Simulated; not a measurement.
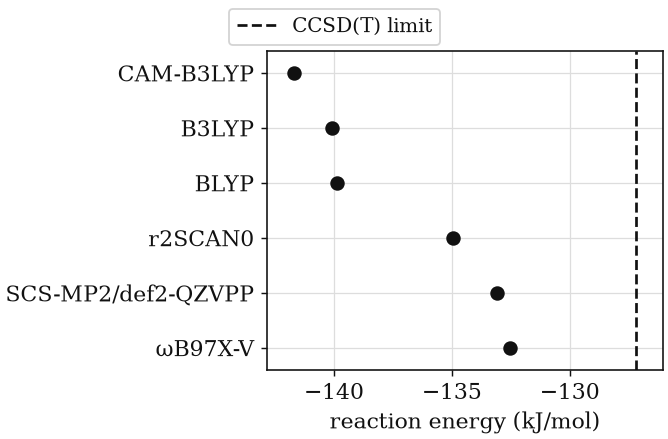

Electronic reaction energy of C₂H₅BrSi (CC[Si]Br) [singlet] + NH₃ (N) → SiNH₂Br (N[Si]Br) [singlet] + C₂H₆ (CC) (SMILES in brackets) at several levels (functionals in def2-TZVPP unless a basis is named), isolated molecules at PBE0-D4 triple-zeta geometries, minima by their frequencies, no zero-point or thermal terms. The line is frozen-core CCSD(T) at the basis limit (MP2 extrapolated from triple and quadruple zeta, plus CCSD(T) less MP2 in a smaller set). No dispersion term is added to CAM-B3LYP, B3LYP, BLYP and r2SCAN0. The distance of SCS-MP2/def2-QZVPP to the limit includes basis error.

Q: What range do the values span, the line included?

A: From −141.7 kJ/mol (CAM-B3LYP) to −127.2 kJ/mol (CCSD(T) limit).

Q: Give the values.

A:
| level | kJ/mol | less CCSD(T) limit |
| --- | --- | --- |
| CAM-B3LYP | −141.7 | −14.5 |
| B3LYP | −140.1 | −12.9 |
| BLYP | −139.9 | −12.7 |
| r2SCAN0 | −135.0 | −7.8 |
| SCS-MP2/def2-QZVPP | −133.1 | −5.9 |
| ωB97X-V | −132.5 | −5.4 |
| CCSD(T) limit | −127.2 | 0.0 |

Known limits of this run: no scalar relativity up to krypton; outer-core shells are correlated without core-valence functions, which makes the correlated values less sure; one conformer of each flexible molecule.
